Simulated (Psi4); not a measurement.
# C5H10 (1-pentene) at wB97X/6-31G(d) (spherical functions)

What is the energy change on altering one bond length of C5H10 (1-pentene) at wB97X/6-31G* (spherical functions)? 

The results are computed with Psi4 1.11.

1 further run of the same task is left out (set aside as unsound or not needed).

## (1) Starting point

C5H10: 15 atoms, total charge 0, spin state singlet. SMILES: `C=CCCC`. The shape is that of a PBE0-D4/def2-TZVP optimisation. This is one conformer, not always the lowest.

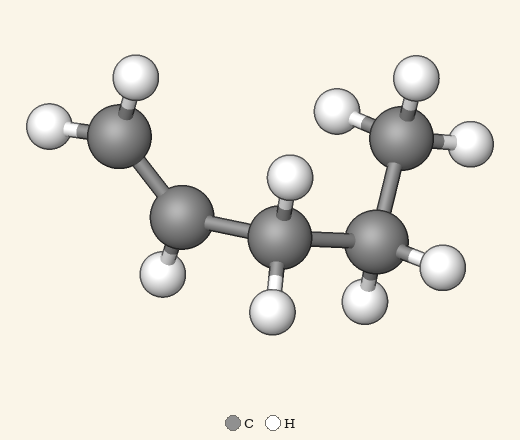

Viewed from a chosen angle; carbon grey, hydrogen white.

## (2) Energy and gradient at wB97X/6-31G(d) (spherical functions)

Contents of input.inp:

```
memory 1600 MB

molecule system {
  0 1
  C     -0.88023443     2.82495158     3.10160749
  C     -0.20163378     0.47148667     2.57683054
  C      1.76368139    -0.28553762     0.70222223
  C      0.72338716    -1.95870113    -1.41200336
  C     -1.16539410    -0.60679106    -3.09707215
  H     -2.32870950     3.24390387     4.48791057
  H      0.00075589     4.42347091     2.16335847
  H     -1.14366225    -1.07525416     3.55778737
  H      3.26620263    -1.31978473     1.68620262
  H      2.63579000     1.40709007    -0.11017103
  H      2.30527690    -2.65090781    -2.55094130
  H     -0.15968186    -3.63469923    -0.57428777
  H     -0.29800981     1.03141252    -4.01207754
  H     -2.78205480     0.07766774    -2.01085757
  H     -1.87536421    -1.85382133    -4.58088510
  units au
  symmetry c1
  no_reorient
  no_com
}

set globals {
  reference            rks
  puream               true
  e_convergence        1e-09
  d_convergence        1e-08
  scf_type             pk
  dft_radial_points    99
  dft_spherical_points 590
}

E, wfn = gradient('wb97x/6-31G*', return_wfn=True)
oeprop(wfn, 'MULLIKEN_CHARGES', 'QUADRUPOLE', 'MAYER_INDICES')
```

On the command line:

```bash
$ psi4 -i input.inp -o input.out -n 1
```

input.out, cut to the lines that bear on the results:

```text
[...]
  Running in c1 symmetry.
[...]
  Nuclear repulsion =  174.111530670141377
[...]
  Multiplicity = 1
[...]
  Nalpha       = 20
  Nbeta        = 20
[...]
    Number of basis functions: 90
[...]
   @RKS iter   1:  -196.29343561750358   -7.55521e-01   6.20546e-03 DIIS/ADIIS
[...]
   @RKS iter  12:  -196.47338589981112   -1.96110e-12   2.74216e-09 DIIS
[...]
  @RKS Final Energy:  -196.47338589981112
   => Energetics <=
    Nuclear Repulsion Energy =            174.1115306701413772
    One-Electron Energy =                -607.3171806085094886
    Two-Electron Energy =                 257.6867285686200830
    DFT Exchange-Correlation Energy =     -20.9544645300631238
    Empirical Dispersion Energy =           0.0000000000000000
    VV10 Nonlocal Energy =                  0.0000000000000000
    Total Energy =                       -196.4733858998111202
[...]
  -Total Gradient:
     Atom            X                  Y                   Z
    ------   -----------------  -----------------  -----------------
       1        0.000790131629    -0.003025192439    -0.000412010418
       2        0.002775842469     0.002187913436    -0.002366859149
       3       -0.003933981510     0.000812146480     0.001128294724
       4       -0.001348272540     0.002061139268    -0.000213968884
       5        0.001684959963    -0.001058816542     0.001494519099
       6        0.001465829174    -0.000841750046    -0.001396767324
       7       -0.000708304878    -0.001817748279     0.000729935856
       8        0.000769790092     0.001592841608    -0.000870129863
       9       -0.001525788688     0.000632483954    -0.000693796547
      10       -0.000988249729    -0.001649525242     0.000981493695
      11       -0.001370665188     0.000657836840     0.001248273615
      12        0.000934338476     0.001610019994    -0.000750855527
[...]
 Multipole Moments:
 ------------------------------------------------------------------------------------
     Multipole            Electronic (a.u.)      Nuclear  (a.u.)        Total (a.u.)
 ------------------------------------------------------------------------------------
 L = 1.  Multiply by 2.5417464519 to convert [e a0] to [Debye]
 Dipole X            :         -1.0084123            1.0593804            0.0509681
 Dipole Y            :         -2.4284510            2.3215285           -0.1069226
 Dipole Z            :         -9.3271867            9.2855472           -0.0416395
 Magnitude           :                                                    0.1255549
 L = 2.  Multiply by 1.3450342976 to convert [e a0^2] to [Debye ang]
 Quadrupole XX       :       -100.5591290           75.8765896          -24.6825395
 Quadrupole XY       :         32.2883067          -32.2706659            0.0176408
[...]
  Mulliken Charges: (a.u.)
   Center  Symbol    Alpha    Beta     Spin     Total
       1     C     3.18726  3.18726  0.00000 -0.37452
       2     C     3.03459  3.03459  0.00000 -0.06917
       3     C     3.16403  3.16403  0.00000 -0.32806
       4     C     3.14447  3.14447  0.00000 -0.28894
       5     C     3.23729  3.23729  0.00000 -0.47457
       6     H     0.42135  0.42135  0.00000  0.15730
       7     H     0.42415  0.42415  0.00000  0.15171
       8     H     0.42724  0.42724  0.00000  0.14552
       9     H     0.42005  0.42005  0.00000  0.15990
      10     H     0.42521  0.42521  0.00000  0.14958
      11     H     0.42439  0.42439  0.00000  0.15123
[...]
```

Wall time 38 s (1 thread of Intel Xeon 6975P-C (Granite Rapids), shared host); peak memory 1.1 GiB.

## (3) The distorted shape: the energy at wB97X/6-31G(d) (spherical functions)

Contents of c5h10.xyz:

```xyz
15
C5H10
C     -0.519669     1.681723     1.682958
C     -0.106700     0.249500     1.363600
C      0.933300    -0.151100     0.371600
C      0.382800    -1.036500    -0.747200
C     -0.616700    -0.321100    -1.638900
H     -1.286169     1.903423     2.416558
H     -0.053469     2.527623     1.186458
H     -0.605200    -0.569000     1.882700
H      1.728400    -0.698400     0.892300
H      1.394800     0.744600    -0.058300
H      1.219900    -1.402800    -1.349900
H     -0.084500    -1.923400    -0.303900
H     -0.157700     0.545800    -2.123100
H     -1.472200     0.041100    -1.064100
H     -0.992400    -0.981000    -2.424100
```

Contents of run.py:

```python
import psi4

psi4.set_memory(1600000000)
psi4.set_num_threads(1)
psi4.set_output_file('run.log', False)

with open('c5h10.xyz') as f:
    atoms = ''.join(f.readlines()[2:])
geom = psi4.geometry('0 1\n' + atoms + 'symmetry c1')

options = {'basis': '6-31G*', 'puream': True, 'e_convergence': 1e-09, 'd_convergence': 1e-08, 'scf_type': 'pk', 'dft_radial_points': 99, 'dft_spherical_points': 590}
psi4.set_options(options)

E, wfn = psi4.energy("WB97X", return_wfn=True)
psi4.oeprop(wfn, "MULLIKEN_CHARGES", "DIPOLE", "QUADRUPOLE", title="WB97X")
print(f'WB97X energy: {E:.10f} Eh')
```

On the command line:

```bash
$ python run.py
```

run.log, cut to the lines that bear on the results:

```text
[...]
  Running in c1 symmetry.
[...]
  Nuclear repulsion =  170.407540140234090
[...]
  Multiplicity = 1
[...]
  Nalpha       = 20
  Nbeta        = 20
[...]
    Number of basis functions: 90
[...]
   @RKS iter   1:  -196.28272063010721   -1.02070e+00   5.77890e-03 ADIIS/DIIS
[...]
   @RKS iter  12:  -196.44092499158833   -6.70752e-12   6.39475e-09 DIIS
[...]
    Orbital Energies [Eh]
    ---------------------
    Doubly Occupied:
       1A    -10.289495     2A    -10.274584     3A    -10.260943
       4A    -10.257782     5A    -10.242247     6A     -0.932896
       7A     -0.856458     8A     -0.794370     9A     -0.718375
      10A     -0.671477    11A     -0.564253    12A     -0.560911
      13A     -0.543064    14A     -0.504569    15A     -0.483814
      16A     -0.459874    17A     -0.446445    18A     -0.428907
      19A     -0.426579    20A     -0.319383
[...]
  @RKS Final Energy:  -196.44092499158833
   => Energetics <=
    Nuclear Repulsion Energy =            170.4075401402340901
    One-Electron Energy =                -599.9039519842007167
    Two-Electron Energy =                 253.9194251105841715
    DFT Exchange-Correlation Energy =     -20.8639382582059163
    Empirical Dispersion Energy =           0.0000000000000000
    VV10 Nonlocal Energy =                  0.0000000000000000
    Total Energy =                       -196.4409249915883322
[...]
 Multipole Moments:
 ------------------------------------------------------------------------------------
     Multipole            Electronic (a.u.)      Nuclear  (a.u.)        Total (a.u.)
 ------------------------------------------------------------------------------------
 L = 1.  Multiply by 2.5417464519 to convert [e a0] to [Debye]
 Dipole X            :          0.4425005           -0.3648838            0.0776167
 Dipole Y            :          0.3898396           -0.5274200           -0.1375804
 Dipole Z            :          2.3432982           -2.4155692           -0.0722710
 Magnitude           :                                                    0.1737119
 L = 2.  Multiply by 1.3450342976 to convert [e a0^2] to [Debye ang]
 Quadrupole XX       :       -102.3371833           77.5105498          -24.8266336
 Quadrupole XY       :         37.7086893          -37.7772886           -0.0685993
[...]
```

On the terminal:

```text
WB97X energy: -196.4409249916 Eh
```

Run time: 26 s. Hardware: 1 thread of Intel Xeon 6975P-C (Granite Rapids), shared host; peak memory 1 GiB.

## (4) Results

Level: wB97X/6-31G* (spherical functions).

```
                                                         quantity          value
                                        first shape: total energy  -196.47339 Eh
                                       first shape: dipole moment         0.32 D
                                         first shape: HOMO energy       -9.49 eV
                                         first shape: LUMO energy        3.24 eV
                                       first shape: HOMO–LUMO gap       12.73 eV
                            first shape: largest force on an atom     0.219 eV/Å
                                    distorted shape: total energy  -196.44092 Eh
                                   distorted shape: dipole moment         0.44 D
                                     distorted shape: HOMO energy       -8.69 eV
                                     distorted shape: LUMO energy        2.16 eV
                                   distorted shape: HOMO–LUMO gap       10.85 eV
energy change with the C1–C2 bond stretched from 1.326 to 1.524 Å       0.883 eV
```

In words: With the C1–C2 bond stretched from 1.326 to 1.524 Å the energy rises by 0.88 eV (20.4 kcal/mol). The first shape isn't relaxed at this level, so the change isn't measured from a minimum.
